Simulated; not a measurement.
**S: one candidate of a structure search**

Where does this trial cell of S go when cell and atoms are let free?

Program: an electronic-structure code. Level of theory: DFT PBE, scalar-relativistic, plane waves, PAW. These are calculated values, not measurements.

## (1) The starting structure

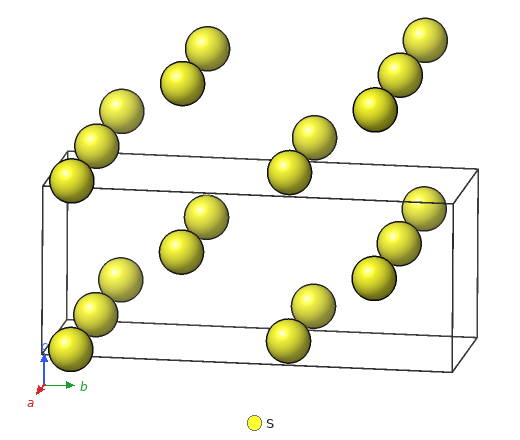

The starting structure, seen slightly off an axis (sulfur yellow). 2×1×2 cells are drawn. The cell drawn here is the conventional one.

As a file:

```
S
1.0
     1.54809   -4.50715    0.00000
     1.54809    4.50715    0.00000
    -0.13147    0.00000    3.72743
S
2
Direct
  0.86900 0.13100 0.25000
  0.13100 0.86900 0.75000
```

Recipe of the guess: one element on all sites of the Ga type (C2/c, No. 15). Its size is a rough estimate.

## (2) The guess as it stands, on a coarse mesh

Contents of input.yaml:

```yaml
crystal:
  lattice:
    - [1.54809006, -4.50714742, 0.0]
    - [1.54809006, 4.50714742, 0.0]
    - [-0.13147012, 0.0, 3.72742701]
  atoms:
    - { symbol: S, position: [0.869, 0.131, 0.25] }
    - { symbol: S, position: [0.131, 0.869, 0.75] }
basis:
  ecutwfc: 420
kpoints:
  mp_grid: { grid: [6, 6, 6] }
hamiltonian:
  xc: pbe
scf:
  occupations: { method: gaussian, width: 0.1 }
  lower_state_search: "off"
output:
  forces: true
  stress: true
  eigenvalues: true
```

Launch:

```console
> dft run input.yaml --threads 1 --pin off --max-ram 2560MiB --backend cpu --events-out ev --progress --plain --runs-dir out
```

What it wrote, shortened:

```text
Warning: RAYON_NUM_THREADS=1 ignored (pool sized by the plan → 1); use --threads N
[...]
Pseudopotentials: kind: paw
Pseudopotential: S, paw, valence charge 6, recommended cutoff 420 eV (normal), S.paw
Functional definition: PBE
[...]
Crystal: 2 atoms, lattice volume = 52.016 Å³
Basis set: ecut = 420 eV, 1009 PW (Γ), exchange–correlation on 64×64×50 points (8 copies of the dense FFT grid, shifted against one another)
Bands: 10, of which v1, the nominal top of the filled ones, is band 6 counted from 1 (5 counted from 0)
Symmetry: 4 space group operations
Space group: C2/c (ITA 15), of the structure as read, at distance tolerance 3.7e-5 Å
k-points: 68 of 216
[...]
SCF converged after 6 iterations
Free energy (F): -1801.047631 eV
[...]
E sigma→0 (E₀):  -1801.042588 eV
Entropy (-TS):   -0.010086 eV (-5.043 meV/atom)
Fermi energy:    2.742123 eV
[...]
--- Forces (eV/Å), atoms counted from 1 ---
  atom   1  S      0.00000000    -0.90358632     0.00000000
  atom   2  S      0.00000000     0.90358632     0.00000000
[...]
--- Stress (GPa, compression-positive) ---
      -13.187051       0.000000      -0.073968
        0.000000     -17.246691       0.000000
       -0.073968       0.000000      -8.891807
  P = ⅓ Tr σ = -13.1085 GPa (-131.085 kbar)
--- Band table (eV; the first three rows and the last of 68) ---
  k-point 0: bands = ["-10.5843", "-8.1053", "-0.8457", "0.6701", "3.5632", "3.6056", "3.8805", "3.9042", "8.4851", "10.9384"]
[...]
```

It took 2.1 s on 1 thread of Arm Neoverse V1, shared host; peak memory 0.33 GiB.

Read-out: pressure -13.1 GPa, largest force 0.90 eV/Å, gap on this mesh none (metal). A guess like this is first relaxed loosely on the coarse mesh.

## (3) Coarse relaxation

Changes to input.yaml since step 2:

```diff
@@ -21 +21,6 @@
   eigenvalues: true
+relax:
+  adjacent_minimum: "off"
+  f_tol: 0.04
+  max_steps: 70
+  cell: { stress_tol: 0.4 }
```

Launch:

```console
> dft run input.yaml --threads 1 --pin off --max-ram 2560MiB --backend cpu --events-out ev --progress --plain --runs-dir out
```

What it wrote:

```text
Warning: RAYON_NUM_THREADS=1 ignored (pool sized by the plan → 1); use --threads N
Engine: dft, aarch64-unknown-linux-gnu
[... 3 set-up lines as earlier in the session ...]
  parameter kappa = 0.804
  parameter beta = 0.06672455060314922
  exchange = pbe_x(kappa = kappa, mu = beta*pi^2/3)
  correlation = pbe_c(beta = beta)
Crystal: 2 atoms, lattice volume = 52.016 Å³
Basis set: ecut = 420 eV, 1009 PW (Γ), exchange–correlation on 64×64×50 points (8 copies of the dense FFT grid, shifted against one another)
Bands: 10, of which v1, the nominal top of the filled ones, is band 6 counted from 1 (5 counted from 0)
[... 2 set-up lines as earlier in the session ...]
k-points: 68 of 216
Non-local potential: S, projectors of the file, l = 0: 2, l = 1: 2, l = 2: 2
PAW form: soft (Blöchl's): semilocal exchange-correlation on the pseudo side does not see the compensation charge
PAW one-centre angular grid: S, 110 points (default); XC on 64 Gauss nodes
Initial density: superposition of atomic densities (neutral atoms: chi_scale 0, normalization atom), corrected by the library's trained network
Initial wavefunctions: pseudopotential atomic-orbital guess
Functional: x = pbe(κ = 0.804, μ = 0.2195149727645171), c = pbe(β = 0.06672455060314922)
SCF iter   1: F=—  HF=-1801.047087 eV  |F-HF|=—  |Δ(HF+E_count)|=         —  Δρ=2.06e-3  dr2=1.52e-3  ethr=1.77e-3  ⟨swp⟩=8.6  Hψ=4852  notcnv=0
preconditioner: auto → none  [metal: Δε(μ)=0.019 eV  Ē_g=9.739 eV  σ=0.100 eV  W_gap=0.11  n_scr=4 (ndim 8)  ℏωp=17.8 eV  f_vac=0.000  D(μ)=2.01/eV (n_scr^D=12)  sad-step TF]
SCF iter   2: F=—  HF=-1801.047475 eV  |F-HF|=—  |Δ(HF+E_count)|=   3.88e-4  Δρ=1.06e-3  dr2=4.38e-4  ethr=1.27e-5  ⟨swp⟩=1.8  Hψ=1367  notcnv=0
SCF iter   3: F=—  HF=-1801.047707 eV  |F-HF|=—  |Δ(HF+E_count)|=   2.31e-4  Δρ=1.32e-4  dr2=5.48e-6  ethr=3.65e-6  ⟨swp⟩=2.8  Hψ=1153  notcnv=0
SCF iter   4: F=—  HF=-1801.047631 eV  |F-HF|=—  |Δ(HF+E_count)|=   7.53e-5  Δρ=4.35e-5  dr2=1.91e-6  ethr=4.57e-8  ⟨swp⟩=2.4  Hψ=1077  notcnv=0
SCF iter   5: F=—  HF=-1801.047631 eV  |F-HF|=—  |Δ(HF+E_count)|=   5.28e-7  Δρ=1.18e-5  dr2=1.50e-7  ethr=1.60e-8  ⟨swp⟩=2.0  Hψ=936  notcnv=0
SCF iter   6: F=-1801.047631 eV  HF=-1801.047631 eV  |F-HF|=9.38e-10  |Δ(HF+E_count)|=   4.82e-8  Δρ=2.63e-6  dr2=3.23e-9  ethr=8.33e-10  ⟨swp⟩=4.5  Hψ=2471  notcnv=0
SCF 1 converged in 6 iterations: F = -1801.047631 eV  dr2 = 3.23e-9
relax step   1: F+E_penalty+E_count = -1801.04763076 eV  Δ(F+E_penalty+E_count) = +0.000e0 eV  max|allowed force component| = 9.036e-1 eV/Å  Δτ_max = 0.0000 Å  P = -13.109 GPa  Ω = 52.016 Å³  (6 SCF iters, dr2 threshold 1.00e-7 eV, accepted)
Crystal: 2 atoms, lattice volume = 46.488 Å³
Basis set: ecut = 420 eV, 911 PW (Γ), exchange–correlation on 64×64×50 points (8 copies of the dense FFT grid, shifted against one another)
Initial density: handed on by an earlier stage of this run
Initial wavefunctions: those handed on with the density
iter 1 solved again at ethr=1.30e-4 eV; its pass at ethr=3.10e-3 eV (dr2=1.56e-2 eV) is discarded
SCF iter   1: F=—  HF=-1801.698320 eV  |F-HF|=—  |Δ(HF+E_count)|=         —  Δρ=6.59e-3  dr2=1.49e-2  ethr=1.30e-4  ⟨swp⟩=1.0  Hψ=5662  notcnv=0
preconditioner: auto → none  [metal: Δε(μ)=0.033 eV  Ē_g=10.152 eV  σ=0.100 eV  W_gap=0.18  n_scr=4 (ndim 8)  ℏωp=18.9 eV  f_vac=0.000  D(μ)=2.02/eV (n_scr^D=16)]
SCF iter   2: F=—  HF=-1801.694669 eV  |F-HF|=—  |Δ(HF+E_count)|=   3.65e-3  Δρ=2.26e-3  dr2=1.53e-3  ethr=1.25e-4  ⟨swp⟩=2.0  Hψ=1045  notcnv=0
SCF iter   3: F=—  HF=-1801.694618 eV  |F-HF|=—  |Δ(HF+E_count)|=   5.12e-5  Δρ=5.76e-4  dr2=1.49e-4  ethr=1.28e-5  ⟨swp⟩=2.0  Hψ=1079  notcnv=0
SCF iter   4: F=—  HF=-1801.694619 eV  |F-HF|=—  |Δ(HF+E_count)|=   9.34e-7  Δρ=2.09e-4  dr2=1.28e-5  ethr=1.24e-6  ⟨swp⟩=2.0  Hψ=933  notcnv=0
iter 5 did not close the SCF: its close was put off for the readings that it lacked (scf_convergence_deferred on its scf_iter line)
SCF iter   5: F=-1801.694624 eV  HF=-1801.694624 eV  |F-HF|=1.33e-7  |Δ(HF+E_count)|=   4.91e-6  Δρ=2.59e-5  dr2=1.94e-7  ethr=1.07e-7  ⟨swp⟩=2.1  Hψ=988  notcnv=0
SCF iter   6: F=-1801.694624 eV  HF=-1801.694624 eV  |F-HF|=3.27e-9  |Δ(HF+E_count)|=   1.67e-7  Δρ=3.01e-6  dr2=2.29e-9  ethr=1.62e-9  ⟨swp⟩=2.3  Hψ=2608  notcnv=0
SCF 2 converged in 6 iterations: F = -1801.694624 eV  dr2 = 2.29e-9
relax step   2: F+E_penalty+E_count = -1801.69462406 eV  Δ(F+E_penalty+E_count) = -6.470e-1 eV  max|allowed force component| = 1.180e0 eV/Å  Δτ_max = 0.0791 Å  P = -12.696 GPa  Ω = 46.488 Å³  energy of the carried Pulay correction = +5.171e-5 eV  (6 SCF iters, dr2 threshold 2.00e-7 eV, accepted)
Crystal: 2 atoms, lattice volume = 41.489 Å³
Basis set: ecut = 420 eV, 811 PW (Γ), exchange–correlation on 64×64×50 points (8 copies of the dense FFT grid, shifted against one another)
iter 1 solved again at ethr=7.23e-4 eV; its pass at ethr=3.10e-3 eV (dr2=8.68e-2 eV) is discarded
SCF iter   1: F=—  HF=-1802.438895 eV  |F-HF|=—  |Δ(HF+E_count)|=         —  Δρ=1.69e-2  dr2=8.60e-2  ethr=7.23e-4  ⟨swp⟩=1.0  Hψ=5821  notcnv=0
preconditioner: auto → none  [metal: Δε(μ)=0.035 eV  Ē_g=10.814 eV  σ=0.100 eV  W_gap=0.19  n_scr=4 (ndim 8)  ℏωp=20.0 eV  f_vac=0.000  D(μ)=1.45/eV (n_scr^D=12)]
SCF iter   2: F=—  HF=-1802.413715 eV  |F-HF|=—  |Δ(HF+E_count)|=   2.52e-2  Δρ=5.62e-3  dr2=8.01e-3  ethr=7.17e-4  ⟨swp⟩=2.1  Hψ=1017  notcnv=0
SCF iter   3: F=—  HF=-1802.412229 eV  |F-HF|=—  |Δ(HF+E_count)|=   1.49e-3  Δρ=9.21e-4  dr2=2.25e-4  ethr=6.67e-5  ⟨swp⟩=2.0  Hψ=1081  notcnv=0
SCF iter   4: F=—  HF=-1802.412248 eV  |F-HF|=—  |Δ(HF+E_count)|=   1.89e-5  Δρ=3.21e-4  dr2=4.69e-5  ethr=1.87e-6  ⟨swp⟩=2.0  Hψ=957  notcnv=0
SCF iter   5: F=—  HF=-1802.412252 eV  |F-HF|=—  |Δ(HF+E_count)|=   4.69e-6  Δρ=3.96e-5  dr2=3.21e-7  ethr=3.91e-7  ⟨swp⟩=2.2  Hψ=941  notcnv=0
SCF iter   6: F=-1802.412252 eV  HF=-1802.412252 eV  |F-HF|=1.34e-9  |Δ(HF+E_count)|=   1.87e-7  Δρ=5.53e-6  dr2=7.94e-9  ethr=1.67e-9  ⟨swp⟩=5.4  Hψ=3502  notcnv=0
SCF 3 converged in 6 iterations: F = -1802.412252 eV  dr2 = 7.94e-9
relax step   3: F+E_penalty+E_count = -1802.41225244 eV  Δ(F+E_penalty+E_count) = -7.176e-1 eV  max|allowed force component| = 1.091e0 eV/Å  Δτ_max = 0.1724 Å  P = -7.082 GPa  Ω = 41.489 Å³  energy of the carried Pulay correction = +1.038e-4 eV  (6 SCF iters, dr2 threshold 2.00e-7 eV, accepted)
[... from here on, the SCF cycles and remarks between the steps are left out ...]
relax step   4: F+E_penalty+E_count = -1802.96071817 eV  Δ(F+E_penalty+E_count) = -5.485e-1 eV  max|allowed force component| = 9.217e-1 eV/Å  Δτ_max = 0.1950 Å  P = +8.036 GPa  Ω = 37.917 Å³  energy of the carried Pulay correction = +1.445e-4 eV  (6 SCF iters, dr2 threshold 2.00e-7 eV, accepted)
relax step   5: F+E_penalty+E_count = -1802.72538361 eV  Δ(F+E_penalty+E_count) = +2.353e-1 eV  max|allowed force component| = 3.156e0 eV/Å  Δτ_max = 0.1951 Å  P = +22.760 GPa  Ω = 38.281 Å³  energy of the carried Pulay correction = +1.402e-4 eV  (6 SCF iters, dr2 threshold 2.00e-7 eV, rejected (line search))
relax step   6: F+E_penalty+E_count = -1803.16111599 eV  Δ(F+E_penalty+E_count) = -2.004e-1 eV  max|allowed force component| = 4.788e-1 eV/Å  Δτ_max = 0.0491 Å  P = +7.206 GPa  Ω = 39.276 Å³  energy of the carried Pulay correction = +1.286e-4 eV  (7 SCF iters, accepted)
relax step   7: F+E_penalty+E_count = -1803.27303771 eV  Δ(F+E_penalty+E_count) = -1.119e-1 eV  max|allowed force component| = 1.111e-1 eV/Å  Δτ_max = 0.0384 Å  P = +5.551 GPa  Ω = 40.686 Å³  energy of the carried Pulay correction = +1.127e-4 eV  (6 SCF iters, dr2 threshold 2.00e-7 eV, accepted)
relax step   8: F+E_penalty+E_count = -1803.35397349 eV  Δ(F+E_penalty+E_count) = -8.094e-2 eV  max|allowed force component| = 1.355e-1 eV/Å  Δτ_max = 0.0444 Å  P = +2.549 GPa  Ω = 43.154 Å³  energy of the carried Pulay correction = +8.582e-5 eV  (6 SCF iters, dr2 threshold 2.00e-7 eV, accepted)
relax step   9: F+E_penalty+E_count = -1803.38882793 eV  Δ(F+E_penalty+E_count) = -3.485e-2 eV  max|allowed force component| = 7.062e-2 eV/Å  Δτ_max = 0.0378 Å  P = +0.505 GPa  Ω = 45.853 Å³  energy of the carried Pulay correction = +5.803e-5 eV  (6 SCF iters, dr2 threshold 2.00e-7 eV, accepted)
relax step  10: F+E_penalty+E_count = -1803.41289185 eV  Δ(F+E_penalty+E_count) = -2.406e-2 eV  max|allowed force component| = 4.961e-2 eV/Å  Δτ_max = 0.0298 Å  P = +0.398 GPa  Ω = 48.578 Å³  energy of the carried Pulay correction = +3.149e-5 eV  (6 SCF iters, dr2 threshold 2.00e-7 eV, accepted)
relax step  11: F+E_penalty+E_count = -1803.41643235 eV  Δ(F+E_penalty+E_count) = -3.540e-3 eV  max|allowed force component| = 3.269e-2 eV/Å  Δτ_max = 0.0102 Å  P = +0.327 GPa  Ω = 49.698 Å³  energy of the carried Pulay correction = +2.100e-5 eV  (6 SCF iters, dr2 threshold 2.00e-7 eV, accepted)
relax step  12: F+E_penalty+E_count = -1803.42130904 eV  Δ(F+E_penalty+E_count) = -4.877e-3 eV  max|allowed force component| = 1.018e-1 eV/Å  Δτ_max = 0.0278 Å  P = +0.162 GPa  Ω = 52.431 Å³  energy of the carried Pulay correction = -3.662e-6 eV  (5 SCF iters, dr2 threshold 2.00e-7 eV, accepted)
relax step  13: F+E_penalty+E_count = -1803.42124361 eV  Δ(F+E_penalty+E_count) = +6.542e-5 eV  max|allowed force component| = 1.874e-1 eV/Å  Δτ_max = 0.0027 Å  P = -0.087 GPa  Ω = 53.736 Å³  energy of the carried Pulay correction = -1.499e-5 eV  (4 SCF iters, dr2 threshold 2.00e-7 eV, rejected (line search))
relax step  14: F+E_penalty+E_count = -1803.42274499 eV  Δ(F+E_penalty+E_count) = -1.436e-3 eV  max|allowed force component| = 1.508e-2 eV/Å  Δτ_max = 0.0033 Å  P = +0.063 GPa  Ω = 53.142 Å³  energy of the carried Pulay correction = -9.869e-6 eV  (6 SCF iters, accepted)
relax step  15: F+E_penalty+E_count = -1803.42386799 eV  Δ(F+E_penalty+E_count) = -1.123e-3 eV  max|allowed force component| = 1.079e-2 eV/Å  Δτ_max = 0.0123 Å  P = +0.066 GPa  Ω = 54.435 Å³  energy of the carried Pulay correction = -2.094e-5 eV  (6 SCF iters, accepted)
relax step  16: F+E_penalty+E_count = -1803.42458062 eV  Δ(F+E_penalty+E_count) = -7.126e-4 eV  max|allowed force component| = 2.945e-2 eV/Å  Δτ_max = 0.0166 Å  P = +0.052 GPa  Ω = 56.355 Å³  energy of the carried Pulay correction = -3.689e-5 eV  (6 SCF iters, accepted)
Basis set: ecut = 420 eV, 1101 PW (Γ), exchange–correlation on 72×72×54 points (8 copies of the dense FFT grid, shifted against one another)
Initial wavefunctions: pseudopotential atomic-orbital guess (no wavefunctions were taken with the density)
iter 1 solved again at ethr=3.88e-7 eV; its pass at ethr=3.10e-3 eV (dr2=4.65e-5 eV) is discarded
SCF iter   1: F=—  HF=-1803.425033 eV  |F-HF|=—  |Δ(HF+E_count)|=         —  Δρ=5.96e-5  dr2=1.89e-7  ethr=3.88e-7  ⟨swp⟩=3.1  Hψ=7003  notcnv=0
preconditioner: auto → LDOS  [metal: Δε(μ)=0.015 eV  Ē_g=11.327 eV  σ=0.100 eV  W_gap=0.08  n_scr=8 (ndim 8)  ℏωp=17.1 eV  f_vac=0.155  D(μ)=0.62/eV (n_scr^D=2)  β→1.0]
SCF iter   2: F=—  HF=-1803.425024 eV  |F-HF|=—  |Δ(HF+E_count)|=   8.66e-6  Δρ=3.06e-6  dr2=2.34e-9  ethr=1.57e-9  ⟨swp⟩=2.0  Hψ=1087  notcnv=0
SCF iter   3: F=-1803.425024 eV  HF=-1803.425024 eV  |F-HF|=2.61e-10  |Δ(HF+E_count)|=   2.87e-9  Δρ=6.39e-7  dr2=3.61e-10  ethr=1.07e-11  ⟨swp⟩=6.8  Hψ=3518  notcnv=0
SCF 17 converged in 3 iterations: F = -1803.425024 eV  dr2 = 3.61e-10
relax step  17: F+E_penalty+E_count = -1803.42502441 eV  Δ(F+E_penalty+E_count) = -4.438e-4 eV  max|allowed force component| = 2.904e-2 eV/Å  Δτ_max = 0.0000 Å  P = +0.069 GPa  Ω = 56.355 Å³  stress off target by 1.39e-1 GPa  SCF on the basis re-selected at this cell (its energy is not comparable with the rows above)  (3 SCF iters)
basis re-selected at this cell: Δ(F+E_penalty+E_count) = -4.438e-4 eV, ΔP = +0.018 GPa vs the last step (what re-selecting the basis moved, of the pressure what is left beyond the Pulay correction that the steps carried, after the strain that the cell walked since its last selection, with what the two solves' SCF thresholds leave and, on support functions, any second-order correction that the steps lacked; it is no measure of the basis error at this ecutwfc). The dense FFT grid was sized anew with the basis: this SCF ran on 36×36×27 points, the steps before it on 32×32×25, so part of this shift can come from that change (see relax.cell in the input reference). This SCF's stress stands 1.39e-1 GPa from its target on what of the cell is left free (relax.cell.stress_tol is 4.00e-1 GPa) and its largest allowed force component is 2.90e-2 eV/Å (relax.f_tol is 4.00e-2 eV/Å): within both
SCF converged after 3 iterations
Free energy (F): -1803.425024 eV
Harris-Foulkes:  -1803.425024 eV  (|F-HF|=2.61e-10)
Internal energy: -1803.421933 eV  (E = F + TS)
E sigma→0 (E₀):  -1803.423479 eV
Entropy (-TS):   -0.003091 eV (-1.546 meV/atom)
Fermi energy:    2.403008 eV
--- Per-component energies (eV) ---
  E_band       = -46.533981
  E_kinetic    = 209.522404
  E_local      = -414.139778  (includes V_loc(G=0)·N_el)
  E_nonlocal   = 58.530795
  E_hartree    = 140.707475
  E_xc         = -192.067886
  E_vxc        = -171.947732  (∫ρ·V_xc dr)
  E_paw        = -1200.406702  (= ΣΔE_a)
  E_vpaw       = -9.914269  (= ΣTr[D̂ρ^β])
  E_aug_tail   = 0.000003  (compensation charges beyond the density's cutoff)
  E_ewald      = -405.568244
  E_smearing   = -0.003091  (= −TS)
  E_closure    = 0.000000  (closes the sum)
  Σ components = -1803.425024   (vs F -1803.425024, Δ=0.00e0)
--- Forces (eV/Å), atoms counted from 1 ---
  atom   1  S      0.00000000     0.02904091     0.00000000
  atom   2  S      0.00000000    -0.02904091     0.00000000
  max |Σ_I F_I| component: 0.00e0 eV/Å
--- Stress (GPa, compression-positive) ---
       -0.011687       0.000000       0.013962
        0.000000       0.139442       0.000000
        0.013962       0.000000       0.079812
  P = ⅓ Tr σ = 0.0692 GPa (0.692 kbar)
--- Band table (eV; the first three rows and the last of 68) ---
  k-point 0: bands = ["-13.6145", "-6.8721", "-4.1794", "0.2416", "0.5437", "1.1251", "5.3564", "5.7150", "8.5667", "9.1341"]
  k-point 1: bands = ["-13.3613", "-7.9546", "-3.6705", "0.2695", "1.3308", "1.4363", "4.9474", "5.1924", "9.1129", "9.9608"]
  k-point 2: bands = ["-12.6095", "-9.7628", "-2.8185", "-0.5951", "1.9299", "3.9663", "4.0758", "5.0776", "8.3952", "9.4509"]
  k-point 67: bands = ["-11.3642", "-11.3642", "-2.0622", "-2.0622", "2.8465", "2.8465", "6.5466", "6.5466", "9.3625", "9.3625"]
--- Relaxed structure (16 steps of the walk, 14 accepted, 1 SCFs on fresh bases) ---
  F+E_penalty+E_count = -1803.42502441 eV   max|allowed force component| = 2.904e-2 eV/Å   (the final SCF, on the basis selected at the relaxed cell)
  cell:  # Å, volume = 56.3549 Å³
    - [1.5318242581483204, -4.8820357271427435, 0.02628865107024145]
    - [1.5318242581483204, 4.8820357271427435, 0.02628865107024145]
    - [-0.06679203856007397, 0.0, 3.7666850886661463]
  atoms:
    - { symbol: S, position: [0.9484515817079221, 0.05154841829207761, 0.25] }
    - { symbol: S, position: [0.051548418292077576, 0.9484515817079221, 0.75] }
```

Wall time 42 s (1 thread of Arm Neoverse V1, shared host); peak memory 0.36 GiB.

The steps of the relaxation:

```csv
step,energy from step 1 (eV/cell),largest force component (eV/Å),pressure (GPa),volume (Å³)
1,0.0000,0.9036,-13.11,52.02
2,-0.6470,1.1797,-12.70,46.49
3,-1.3646,1.0910,-7.08,41.49
4,-1.9131,0.9217,8.04,37.92
5,-1.6778,3.1563,22.76,38.28
6,-2.1135,0.4788,7.21,39.28
7,-2.2254,0.1111,5.55,40.69
8,-2.3063,0.1355,2.55,43.15
9,-2.3412,0.0706,0.51,45.85
10,-2.3653,0.0496,0.40,48.58
11,-2.3688,0.0327,0.33,49.70
12,-2.3737,0.1018,0.16,52.43
13,-2.3736,0.1874,-0.09,53.74
14,-2.3751,0.0151,0.06,53.14
15,-2.3762,0.0108,0.07,54.44
16,-2.3770,0.0294,0.05,56.35
17,-2.3774,0.0290,0.07,56.35
```

Step 1 is the start. Step 17 repeats the geometry before it on a plane-wave basis chosen anew for that cell, so its energy need not be comparable with the rows above. Steps 5, 13 were tried and not accepted.

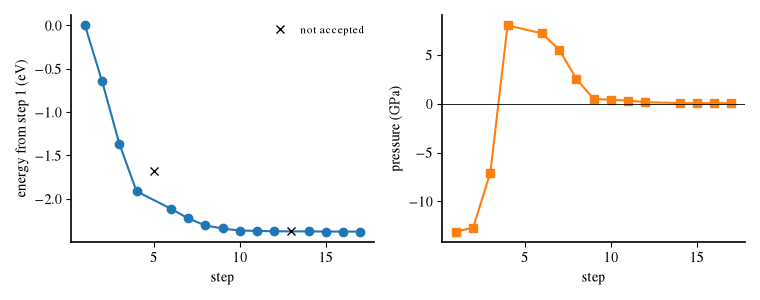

Energy and pressure along the relaxation.

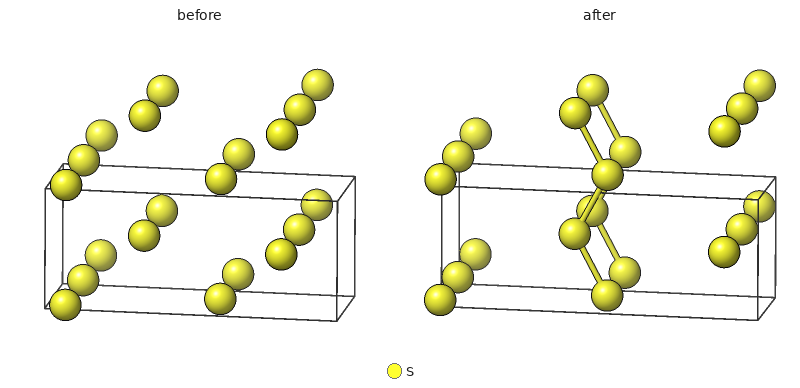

Before and after, at one scale.

Lengths and angles in the start's conventional setting:

|  | before | after | change |
| --- | --- | --- | --- |
| a (Å) | 3.096 | 3.064 | -1.0 % |
| b (Å) | 9.014 | 9.764 | +8.3 % |
| c (Å) | 3.730 | 3.767 | +1.0 % |
| β (°) | 92.02 | 90.03 | -2.2 % |
| volume (Å³/atom) | 26.01 | 28.18 | +8.3 % |
| shortest distance (Å) | 3.009 | 2.136 | -29.0 % |
| space group (0.01 Å) | C2/c | Cmcm | changed |

The end holds layers, chains or molecules that no bond joins, and this functional has no dispersion term, so the space between them comes out too large.

The run keeps the 4 symmetry operations of the start, so it could not have lowered the symmetry.

(Continued in part 2 of 3.)
